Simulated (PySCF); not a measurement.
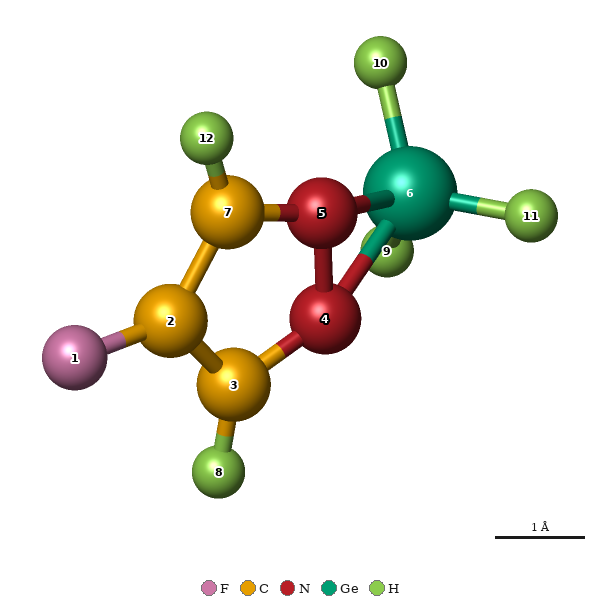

Fig. 1: The input geometry (ball-and-stick view, seen at a tilt; atoms are numbered from 1 in the order of the input). Sticks mark near contacts. Bond lengths as drawn: C–C 1.39 Å, C–F 1.34 Å, C–H 1.07 Å, C–N 1.33 Å, Ge–H 1.49 to 1.52 Å, Ge–N 2.01 Å and N–N 1.36 Å.

Saddle-point search, with input and output: C$_{3}$H$_{5}$FGeN$_{2}$

- system: C$_{3}$H$_{5}$FGeN$_{2}$
- method: PBE0-D3(BJ)/def2-SVP saddle search from the GFN2-xTB point and Hessian, gas phase (PySCF 2.14.0)

## Output
```
step      E/eV     max force
  0    -65375.08959   1.0477
  1    -65375.22066   0.3892
  2    -65375.24275   0.3778
  3    -65375.25195   0.3382
  4    -65375.24703   0.5118
  5    -65375.23773   0.6923
  6    -65375.24414   0.4157
  7    -65375.25018   0.1051
  8    -65375.26338   0.3175
  9    -65375.25462   0.2059
 10    -65375.25017   0.0888
 11    -65375.25085   0.0484
 12    -65375.25333   0.0505
 13    -65375.25479   0.1032
 14    -65375.25402   0.0260
 15    -65375.25478   0.0150
 16    -65375.25527   0.0094
```

## Trajectory as extended XYZ (Å, eV, eV/Å), 9 of the 17 frames kept, from step=0 to step=16
```
12
Properties=species:S:1:pos:R:3:forces:R:3 step=0 energy=-65375.08959
F     2.0496    2.4027   -0.5056   -0.5680  -0.5250   0.0510
C     1.1241    1.4472   -0.3528    0.7570   0.7190  -0.0870
C     0.9392    0.3365   -1.1644    0.2100   0.0590   0.0500
N    -0.1166   -0.3228   -0.7048   -0.2110   0.4130  -0.1920
N    -0.5995    0.3204    0.3925   -0.1290   0.3020  -0.3780
Ge   -1.1018   -1.6196    0.4651   -0.0150  -0.5320   0.3050
C     0.1485    1.3897    0.6327    0.2050   0.0640   0.0620
H     1.4838    0.0182   -2.0303    0.3640  -0.1810  -0.5060
H    -0.3087   -2.8331    0.0194    0.2780  -0.5250  -0.1470
H    -1.1708   -1.6848    1.9788   -0.0530  -0.0850   0.6040
H    -2.4307   -1.4942   -0.1931   -0.7600  -0.1190  -0.2640
H    -0.0466    2.0567    1.4480   -0.0780   0.4080   0.5000
12
Properties=species:S:1:pos:R:3:forces:R:3 step=2 energy=-65375.24275
F     2.1253    2.3257   -0.4286   -0.0350  -0.1120   0.0490
C     1.1650    1.4231   -0.3207   -0.1310  -0.0680  -0.0190
C     0.9365    0.3466   -1.1801   -0.1820  -0.0550   0.0540
N    -0.2163   -0.2345   -0.8035    0.3130   0.1820  -0.1080
N    -0.7005    0.4107    0.2983    0.2320   0.2850   0.0720
Ge   -1.1000   -1.6141    0.4631   -0.2050  -0.1310  -0.0120
C     0.1413    1.4061    0.6287   -0.1210  -0.1320  -0.0780
H     1.5179    0.0120   -2.0376   -0.0460  -0.0200   0.0120
H    -0.2400   -2.8183    0.0152    0.0670   0.0130  -0.0300
H    -1.1194   -1.6509    2.0086    0.0360   0.0540   0.0400
H    -2.5122   -1.6586   -0.1335    0.1030   0.0190   0.0350
H    -0.0273    2.0694    1.4755   -0.0310  -0.0350  -0.0160
12
Properties=species:S:1:pos:R:3:forces:R:3 step=4 energy=-65375.24703
F     2.1972    2.1904   -0.3164    0.2020   0.0880   0.0300
C     1.1730    1.3663   -0.2845   -0.4640  -0.1990  -0.0840
C     0.8991    0.3387   -1.1908   -0.1430  -0.0230   0.0820
N    -0.3020   -0.1785   -0.8782    0.3090   0.0930  -0.0380
N    -0.7875    0.4688    0.2292    0.2320   0.1660   0.1180
Ge   -1.0773   -1.5773    0.4525   -0.2660  -0.0500  -0.0840
C     0.1063    1.3958    0.6170   -0.0670  -0.1260  -0.0850
H     1.4878   -0.0183   -2.0339   -0.0110   0.0010   0.0020
H    -0.1385   -2.7190    0.0000    0.0240  -0.0020  -0.0150
H    -1.0255   -1.5500    1.9969    0.0070   0.0180   0.0270
H    -2.5083   -1.7376   -0.0881    0.1850   0.0420   0.0580
H    -0.0539    2.0377    1.4816   -0.0090  -0.0090  -0.0110
12
Properties=species:S:1:pos:R:3:forces:R:3 step=6 energy=-65375.24414
F     2.2123    2.1385   -0.2789    0.2920   0.1980   0.0110
C     1.1660    1.3460   -0.2753   -0.3760  -0.1610  -0.0740
C     0.8857    0.3339   -1.1941   -0.0590  -0.0190   0.0420
N    -0.3226   -0.1671   -0.8981    0.1180   0.0420   0.0060
N    -0.8097    0.4802    0.2112    0.0860   0.0180   0.0330
Ge   -1.0761   -1.5669    0.4491    0.0720   0.0370   0.0170
C     0.0917    1.3890    0.6133   -0.0190  -0.0630  -0.0240
H     1.4774   -0.0299   -2.0316    0.0110   0.0100  -0.0080
H    -0.1024   -2.6783   -0.0114   -0.0450  -0.0180   0.0190
H    -0.9884   -1.5084    1.9927   -0.0330  -0.0360  -0.0040
H    -2.4950   -1.7427   -0.0748   -0.0580  -0.0170  -0.0170
H    -0.0685    2.0229    1.4832    0.0090   0.0090  -0.0010
12
Properties=species:S:1:pos:R:3:forces:R:3 step=8 energy=-65375.26338
F     2.2146    2.1601   -0.3056   -0.1590  -0.1050  -0.0400
C     1.1573    1.3622   -0.2898    0.2640   0.1670   0.0570
C     0.8880    0.3218   -1.1690   -0.0020  -0.0360  -0.0040
N    -0.3194   -0.1755   -0.8411   -0.0750  -0.0550   0.1200
N    -0.8055    0.5071    0.2460   -0.0200   0.0650   0.0260
Ge   -1.0662   -1.5936    0.4187    0.0820  -0.0660  -0.0250
C     0.0916    1.4213    0.6115   -0.0300   0.0970   0.0100
H     1.4747   -0.0475   -2.0091   -0.0310  -0.0350   0.0540
H    -0.1250   -2.7350   -0.0287   -0.0290  -0.0680  -0.0380
H    -0.9859   -1.5313    1.9656    0.0320  -0.0130  -0.0890
H    -2.4955   -1.7388   -0.0884   -0.0420  -0.0080  -0.0340
H    -0.0582    2.0660    1.4754    0.0110   0.0590  -0.0360
12
Properties=species:S:1:pos:R:3:forces:R:3 step=10 energy=-65375.25017
F     2.2211    2.1430   -0.2897   -0.0530  -0.0060  -0.0220
C     1.1607    1.3548   -0.2837    0.0760   0.0450  -0.0090
C     0.8821    0.3315   -1.1858    0.0240   0.0000   0.0080
N    -0.3231   -0.1675   -0.8728   -0.0340  -0.0380   0.0610
N    -0.8061    0.4925    0.2302    0.0140   0.0470   0.0210
Ge   -1.0704   -1.5765    0.4366   -0.0020  -0.0350  -0.0390
C     0.0944    1.4041    0.6144   -0.0200   0.0150  -0.0020
H     1.4684   -0.0352   -2.0261    0.0040  -0.0080   0.0120
H    -0.1061   -2.7000   -0.0099   -0.0190  -0.0330  -0.0120
H    -1.0007   -1.5189    1.9801    0.0020  -0.0200   0.0010
H    -2.4924   -1.7551   -0.0889    0.0030   0.0150  -0.0080
H    -0.0573    2.0444    1.4811    0.0050   0.0180  -0.0100
12
Properties=species:S:1:pos:R:3:forces:R:3 step=12 energy=-65375.25333
F     2.1999    2.1868   -0.3127   -0.0050   0.0030  -0.0030
C     1.1627    1.3702   -0.2908   -0.0220  -0.0120  -0.0070
C     0.8978    0.3392   -1.1921   -0.0190   0.0050   0.0030
N    -0.2941   -0.1834   -0.8746    0.0500   0.0070  -0.0020
N    -0.7806    0.4627    0.2332    0.0350  -0.0100   0.0180
Ge   -1.0828   -1.5810    0.4543    0.0190   0.0140   0.0030
C     0.1039    1.3944    0.6159   -0.0130  -0.0120  -0.0220
H     1.4870   -0.0166   -2.0349    0.0020   0.0040  -0.0030
H    -0.1387   -2.7190   -0.0020   -0.0160   0.0010   0.0050
H    -1.0239   -1.5505    1.9996   -0.0120  -0.0050   0.0070
H    -2.5008   -1.7224   -0.0889   -0.0230  -0.0010  -0.0120
H    -0.0598    2.0368    1.4784    0.0050   0.0070   0.0140
12
Properties=species:S:1:pos:R:3:forces:R:3 step=14 energy=-65375.25402
F     2.1954    2.1953   -0.3188    0.0010   0.0080  -0.0050
C     1.1621    1.3740   -0.2929   -0.0070  -0.0030   0.0000
C     0.9008    0.3394   -1.1905   -0.0140  -0.0010   0.0000
N    -0.2881   -0.1873   -0.8687    0.0260   0.0000   0.0000
N    -0.7754    0.4600    0.2375    0.0170  -0.0050   0.0110
Ge   -1.0837   -1.5840    0.4539    0.0080   0.0090   0.0010
C     0.1050    1.3965    0.6158   -0.0080  -0.0060  -0.0090
H     1.4897   -0.0156   -2.0339    0.0010   0.0030  -0.0010
H    -0.1477   -2.7276   -0.0037   -0.0080  -0.0050   0.0030
H    -1.0257   -1.5556    1.9994   -0.0090  -0.0060   0.0030
H    -2.5029   -1.7181   -0.0902   -0.0120   0.0030  -0.0070
H    -0.0591    2.0403    1.4775    0.0040   0.0040   0.0050
12
Properties=species:S:1:pos:R:3:forces:R:3 step=16 energy=-65375.25527
F     2.1811    2.2252   -0.3437   -0.0060  -0.0050  -0.0010
C     1.1620    1.3864   -0.3003    0.0090   0.0010   0.0020
C     0.9085    0.3413   -1.1880   -0.0080  -0.0020  -0.0010
N    -0.2702   -0.1986   -0.8515    0.0060   0.0030   0.0020
N    -0.7566    0.4489    0.2535    0.0070   0.0050   0.0010
Ge   -1.0883   -1.5935    0.4559   -0.0030   0.0010   0.0000
C     0.1131    1.3999    0.6184   -0.0070  -0.0060  -0.0020
H     1.4936   -0.0095   -2.0356    0.0020   0.0000   0.0000
H    -0.1678   -2.7508    0.0007   -0.0010   0.0010   0.0000
H    -1.0476   -1.5777    2.0026   -0.0020   0.0000  -0.0020
H    -2.5048   -1.7028   -0.1031    0.0020   0.0020   0.0010
H    -0.0525    2.0483    1.4765    0.0010   0.0000   0.0000
```

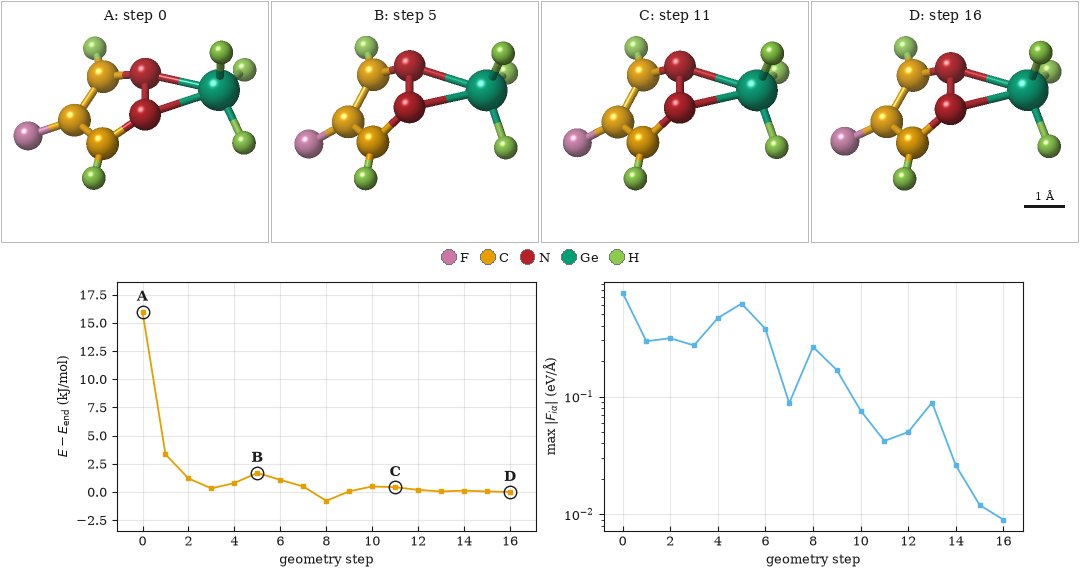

Fig. 2: Frames of the saddle-point search (ball-and-stick view, seen at a tilt) above the curves, on which the letters mark them (steps are counted from 0).

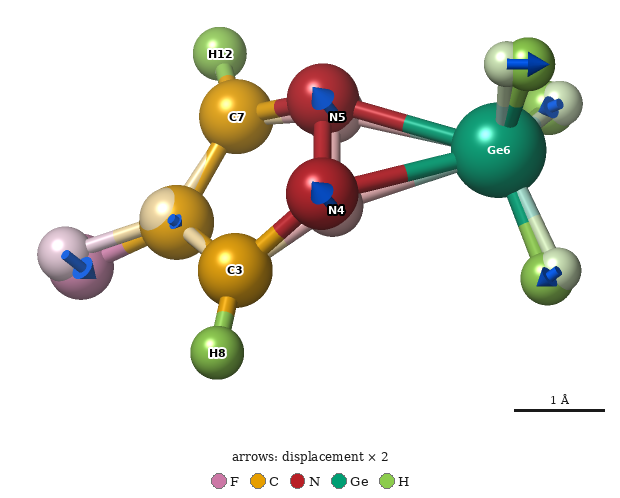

Fig. 3: Start (faint) and end (solid) with the displacements as blue arrows, magnified 2 times (ball-and-stick view, seen at a tilt). The two geometries are laid on each other by the best rigid fit. After 16 geometry steps the energy has fallen by 16.0 kJ/mol. Largest force component: 0.76 eV/Å at the start, 0.009 eV/Å at the end. The largest move after the best rigid fit is that of F1, 0.27 Å. Largest moves by element: F 0.27 Å, N 0.25 Å, H 0.24 Å, C 0.09 Å, Ge 0.03 Å. Distances before and after: N4–Ge6 2.005 → 2.080 Å, Ge6–H11 1.488 → 1.527 Å, Ge6–H10 1.517 → 1.547 Å, F1–C2 1.339 → 1.321 Å. Among the angles that change: C3–N4–Ge6 156.1° → 140.8°, N4–Ge6–H11 97.2° → 100.5°. (Atoms are counted from 1 in the order of the input.)

This output came from the following input.

## Input file
```
{"job": {"xc": "PBE0", "basis": "def2-SVP", "kind": "refine"}, "charge": 0, "multiplicity": 1}
F      2.049591     2.402750    -0.505648
C      1.124079     1.447155    -0.352833
C      0.939236     0.336508    -1.164383
N     -0.116622    -0.322756    -0.704816
N     -0.599459     0.320365     0.392538
Ge    -1.101834    -1.619575     0.465065
C      0.148514     1.389719     0.632709
H      1.483841     0.018247    -2.030281
H     -0.308696    -2.833074     0.019416
H     -1.170800    -1.684781     1.978751
H     -2.430738    -1.494228    -0.193112
H     -0.046600     2.056737     1.447990
```

The first line tells a small driver script what to run in PySCF; the rest is the geometry in Å.

Launched with:
```bash
OMP_NUM_THREADS=1 python <driver script> task.json out
```

## Summary

```csv
quantity,value
outcome,converged
total energy,−2402.496338 hartree
hardware,"1 CPU thread, shared host"
wall time,3.1 min
peak memory,0.68 GiB
```

Hardware used: one thread of Arm Neoverse V2. The machine was shared with other jobs.
